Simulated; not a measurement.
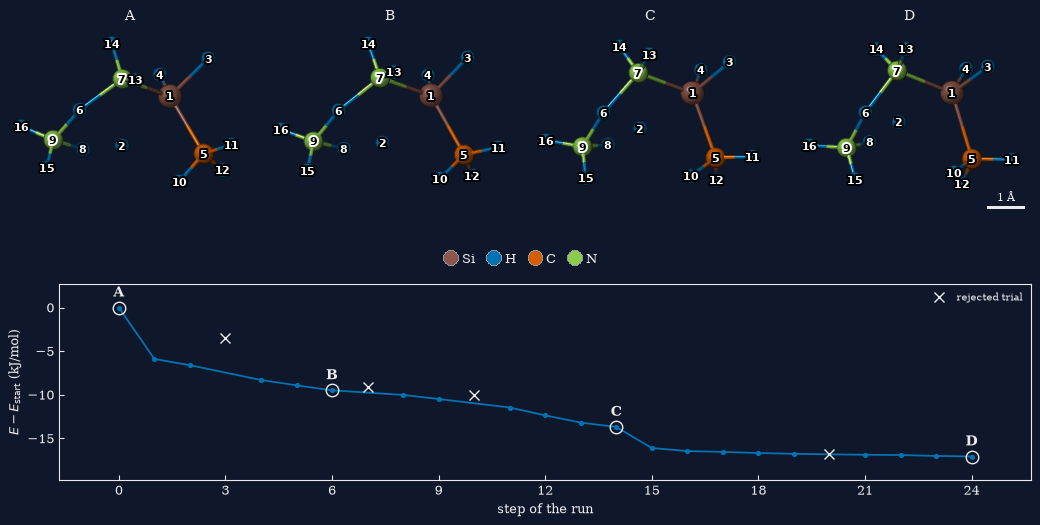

Frames of a constrained relaxation of CH$_{12}$N$_{2}$Si, marked on the history of the run. Style: ball-and-stick. Shown face on.

The reaction that was planned forms Si1–N7, H6–N9, H2–H8 and breaks Si1–H2, H6–N7, H8–N9 (atoms numbered from 1 in input order).

The calculation used RKS PBE0-D4/def2-SVP.

Input file:
```yaml
crystal:
  periodic: [false, false, false]
  atoms:
    - {symbol: Si, position_ang: [-0.181600, 0.155400, -1.257000]}
    - {symbol: H, position_ang: [0.651000, -1.334000, -0.198500]}
    - {symbol: H, position_ang: [-0.791400, 1.200800, -2.174900]}
    - {symbol: H, position_ang: [-0.685300, -1.007900, -1.983900]}
    - {symbol: C, position_ang: [1.523200, 0.966000, -1.041700]}
    - {symbol: H, position_ang: [-0.856000, -0.338300, 1.304400]}
    - {symbol: N, position_ang: [-1.220700, 0.497300, 0.202100]}
    - {symbol: H, position_ang: [0.290200, -1.430500, 0.954500]}
    - {symbol: N, position_ang: [-0.333600, -1.158400, 1.919900]}
    - {symbol: H, position_ang: [1.934600, 0.857100, -0.043800]}
    - {symbol: H, position_ang: [1.501400, 2.023900, -1.288100]}
    - {symbol: H, position_ang: [2.214700, 0.492200, -1.728900]}
    - {symbol: H, position_ang: [-1.152700, 1.471700, 0.460600]}
    - {symbol: H, position_ang: [-2.187600, 0.326000, -0.030800]}
    - {symbol: H, position_ang: [0.236000, -0.815300, 2.681500]}
    - {symbol: H, position_ang: [-0.942000, -1.905900, 2.224900]}
basis:
  gaussian: {orbitals: def2-SVP}
hamiltonian: {xc: pbe0, dispersion: d4}
relax: {f_tol: 0.04, max_steps: 150, escape_saddle: false, constraints: [{distance: [0, 6]}, {distance: [5, 8]}, {distance: [1, 7]}, {distance: [0, 1]}, {distance: [5, 6]}, {distance: [7, 8]}]}
```

Run as
```bash
dft run in.yaml --threads 8 --pin off --events-out ev --progress --plain --max-ram 19148MiB
```

Question: What happens along the run?

Answer: Over 20 accepted moves (24 points after the start) the energy falls by 17.1 kJ/mol. Largest force component left free by the constraints: 0.62 eV/Å at the start, 0.032 eV/Å at the end. The line search rejected the trial steps at points 3, 7, 10, 20 of the run, counted from 0. The forces were under the threshold at step 6 (counted from 0), but the run went on from there. The atom that moves furthest after the best rigid fit is H12 (1.16 Å). By element the largest moves are H 1.16 Å, N 0.44 Å, C 0.36 Å, Si 0.23 Å. Near-neighbour distances that change, for instance: Si1–H4 1.461 → 1.495 Å, C5–H10 1.085 → 1.105 Å, Si1–H3 1.519 → 1.538 Å, C5–H11 1.086 → 1.102 Å. Among the angles between lasting bonds that change: H4–Si1–C5 134.9° → 119.2°, C5–Si1–N7 109.9° → 117.6°, H4–Si1–N7 110.5° → 118.1°. Among other motions, groups turn about Si1–C5 by about 60°, Si1–N7 by about 50°. Cost: 28 s on 8 threads of Arm Neoverse V1, with other jobs on the host. From step 0 to 6: H12 moves most (0.34 Å), energy −9.48 kJ/mol. From step 6 to 14: H15 moves most (0.54 Å), energy −4.20 kJ/mol. From step 14 to 24: H12 moves most (0.40 Å), energy −3.38 kJ/mol.

```tsv
step	E − E(0), kJ/mol	largest force component, eV/Å	note
0	0.00	0.6242	
1	-5.89	0.2548	
2	-6.61	0.1933	
3	-3.48	0.5853	rejected
4	-8.30	0.1318	
5	-8.91	0.0404	
6	-9.48	0.0360	
7	-9.11	0.4245	rejected
8	-10.01	0.0843	
9	-10.48	0.1949	
10	-10.01	0.4334	rejected
11	-11.46	0.1194	
12	-12.36	0.0998	
13	-13.18	0.2396	
14	-13.69	0.5404	
15	-16.10	0.1097	
16	-16.44	0.0480	
17	-16.55	0.0731	
18	-16.67	0.0839	
19	-16.76	0.0577	
20	-16.76	0.1024	rejected
21	-16.88	0.0271	
22	-16.90	0.1189	
23	-17.01	0.0321	
24	-17.07	0.0319
```
